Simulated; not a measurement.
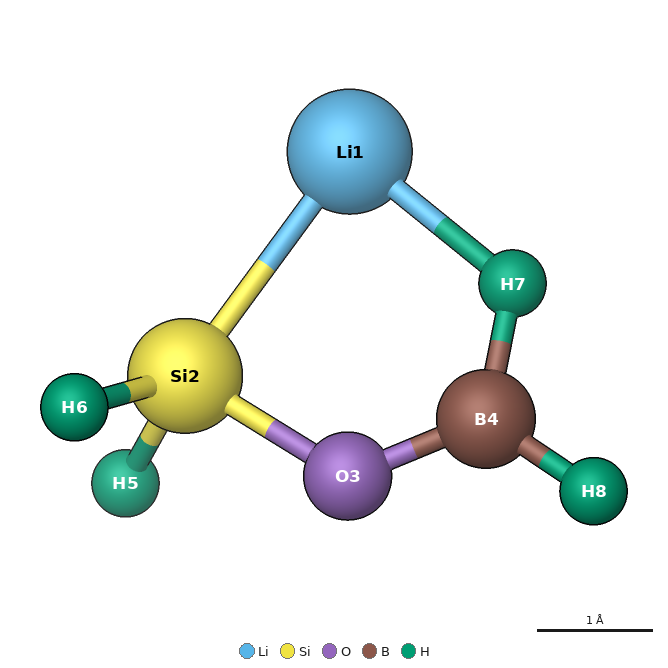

The atoms are numbered. Computed geometry: PBE0-D4/def2-TZVP optimisation. No frequency run is at hand to confirm it as a minimum.

**What is the geometry at O3?**

O3 has 2 neighbours (Si2 at 1.76, B4 at 1.31 Å); the arrangement is bent.

**Describe the coordination of atom 4.**

B4 has 3 neighbours (O3 at 1.31, H7 at 1.25, H8 at 1.20 Å); the arrangement is trigonal planar.

**What is the geometry at Li1?**

Li1 has 2 neighbours (Si2 at 2.45, H7 at 1.95 Å); the arrangement is bent.

**What is the dihedral angle O3–B4–H7–Li1?**

0° in size, that is syn (eclipsed).

Cost: the PBE0-D4/def2-TZVP relaxation behind this (8 atoms in its input) needed 21 s on 2 threads of Arm Neoverse V2. The host was shared, and the program was a development build.
